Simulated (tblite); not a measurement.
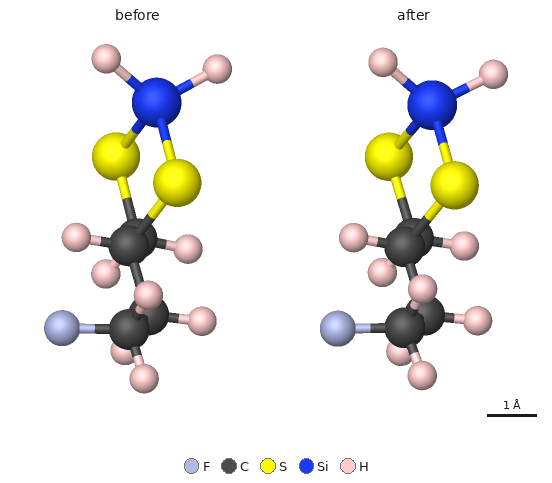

The structure of C$_{4}$H$_{9}$FS$_{2}$Si before (left) and after (right) a relaxation, at one scale.

The picture is a ball-and-stick view, seen from a free direction.

Level of theory: GFN2-xTB geometry optimisation, gas phase in tblite. 

Summarise the run.

Over 36 geometry steps the energy falls by 0.088 eV. An H atom moves most after the best rigid fit: 0.16 Å. By element the largest moves are H 0.16 Å, S 0.07 Å, Si 0.06 Å, C 0.04 Å, F 0.02 Å. Among the contacts that change: H–Si 1.488 → 1.450 Å, C–C 1.542 → 1.515 Å, C–H 1.116 → 1.093 Å, C–H 1.082 → 1.094 Å. Bond angles that change, for instance: S–Si–H 110.9° → 107.6°, C–C–H 114.4° → 111.2°, S–C–H 108.5° → 105.9°. The run took 1.4 s on 1 thread of Intel(R) Xeon(R) Processor @ 2.50GHz (shared host).
